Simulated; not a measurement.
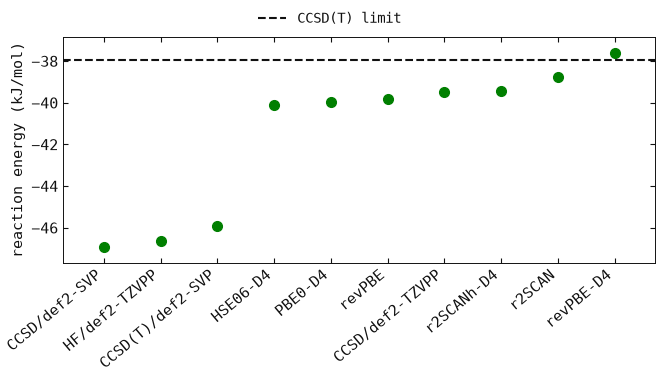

Electronic reaction energy of CH₈BNSi (BN(C)[SiH3]) + SiPNH₄ (N1[SiH2]P1) → Si₂PNH₆ ([SiH3]N1[SiH2]P1) + CH₆BN (BNC) (SMILES in brackets) at several levels (functionals in def2-TZVPP unless a basis is named), isolated molecules at PBE0-D4 triple-zeta geometries, minima by their frequencies, no zero-point or thermal terms. The line is frozen-core CCSD(T) at the basis limit (MP2 extrapolated from triple and quadruple zeta, plus CCSD(T) less MP2 in a smaller set). No dispersion term is added to revPBE and r2SCAN. The distance of CCSD/def2-SVP, CCSD(T)/def2-SVP and CCSD/def2-TZVPP to the limit includes basis error.

Q: What range do the values span, the line included?

A: From −46.9 kJ/mol (CCSD/def2-SVP) to −37.6 kJ/mol (revPBE-D4).

Q: What do zero-point energy and temperature add?

A: Zero-point change 2.5 kJ/mol; at 298.15 K and 1 bar the CCSD(T) limit plus thermal terms gives an enthalpy of reaction of −34.5 and a free energy of −37.4 kJ/mol (harmonic PBE0-D4 modes, ideal gas).
